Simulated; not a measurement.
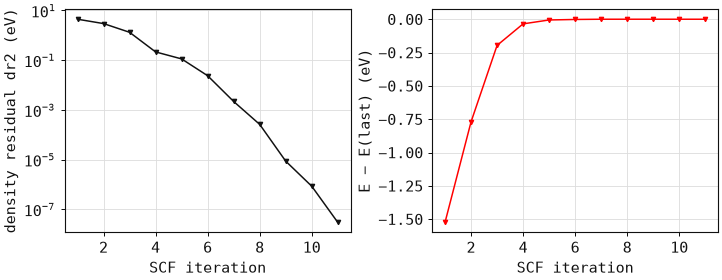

The plot shows the SCF iterations of a calculation: density residual dr2, Harris–Foulkes energy less its last value. The starting density is a sum of atomic densities corrected by a trained network.

CdIrS$_{3}$ (5 atoms in the cell), run with an electronic-structure code.

```
crystal:
  lattice:
    - [2.593942177, 1.4976132141, 4.6079150025]
    - [-2.593942177, 1.4976132141, 4.6079150025]
    - [0.0, -2.9952264282, 4.6079150025]
  atoms:
    - { symbol: Cd, position: [0.5, 0.5, 0.5] }
    - { symbol: Ir, position: [0.0, 0.0, 0.0] }
    - { symbol: S, position: [0.5, 0.5, 0.0] }
    - { symbol: S, position: [0.0, 0.5, 0.5] }
    - { symbol: S, position: [0.5, 0.0, 0.5] }
basis:
  ecutwfc: 420
kpoints:
  mp_grid: { grid: [1, 1, 1] }
hamiltonian:
  xc: pbe
scf:
  occupations: { method: gaussian, width: 0.1 }
  max_iter: 60
output:
  forces: true
  eigenvalues: true
  stress: true
```

Run as:
```bash
dft run input.yaml --threads 1 --pin off --max-ram 2560MiB --backend cpu --events-out ev --progress --plain --runs-dir out
```

How did this run end?

Answer. It converged, after 11 iterations. The residual falls at every step. From the first spectrum the program read the system as an insulator and chose the LDOS preconditioner.

Is anything amiss with this input?

Answer. The input holds a fault (one k-point for a small cell). The SCF closed all the same, which doesn't make the results meaningful for the real system.

The run behind this (5 atoms in its input) took 2.6 s (wall time) on one thread of Intel Xeon at 2.5 GHz (Skylake/Cascade Lake), with a peak memory of 0.35 GiB. The host was shared, so the time is rough. The program was a development build.
